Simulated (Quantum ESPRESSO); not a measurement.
# Band gap under strain: 1T-TiTe₂ monolayer

Runs of 1T-TiTe₂ monolayer, by PBE in Quantum ESPRESSO; each point is a run of its own. Spin–orbit coupling is left out.

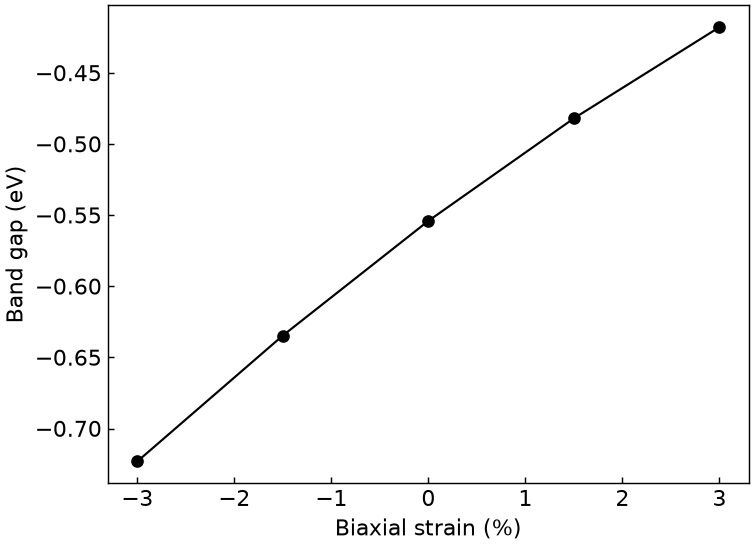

The gap is −0.55 eV in the starting cell, from which the strain counts, −0.72 eV at −3 % and −0.42 eV at +3 %. The gaps are taken between the mesh's k-points, so a finer mesh can make them a little smaller.

Values given without a source come from calculations.

The run (Quantum ESPRESSO, whole script of 5 runs, PBE, TiTe2, k-mesh 12×12×1, cutoff 40 Ry) took 6.2 min on 2 MPI ranks of Arm Neoverse V2, shared host.

[This study's Quantum ESPRESSO runs used version 7.5.]
